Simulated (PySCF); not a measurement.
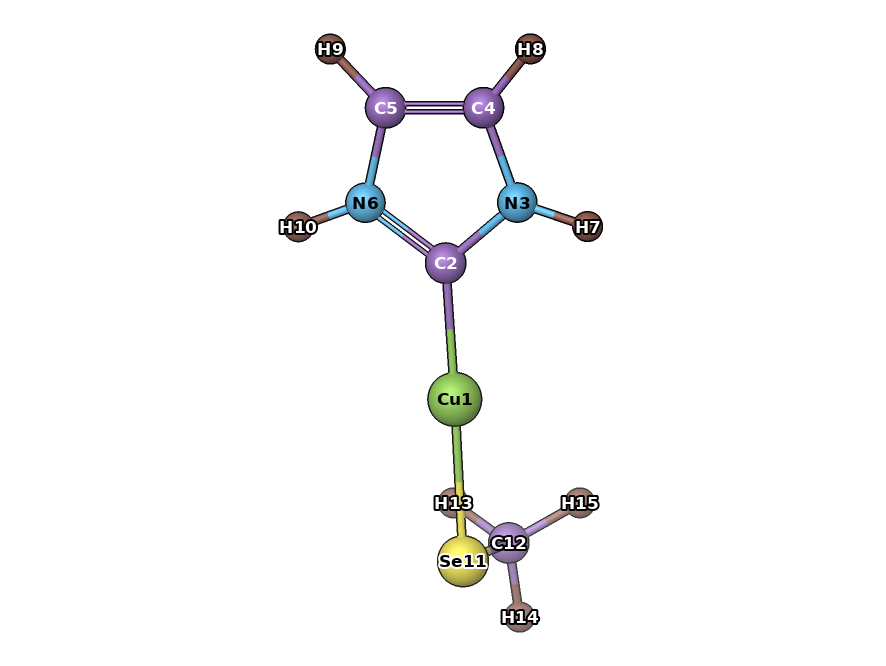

C12 lies behind Se11. The molecule seen a little off the Se11–C12 bond, Se11 in front. Distant atoms are faded towards the background colour. Charge 0, singlet. Computed geometry: PBE0-D3(BJ)/def2-SVP optimisation. No frequency run is at hand to confirm it as a minimum.

What is the torsion angle Cu1–Se11–C12–H13? The sign is positive where the front bond must turn clockwise to cover the back bond.

−64°, synclinal (gauche).

Time and hardware: the PBE0-D3(BJ)/def2-SVP geometry optimisation behind this (15 atoms in its input) took 5.8 min on one thread of Arm Neoverse N1, with a peak memory of 0.9 GiB. The host was shared with other jobs.
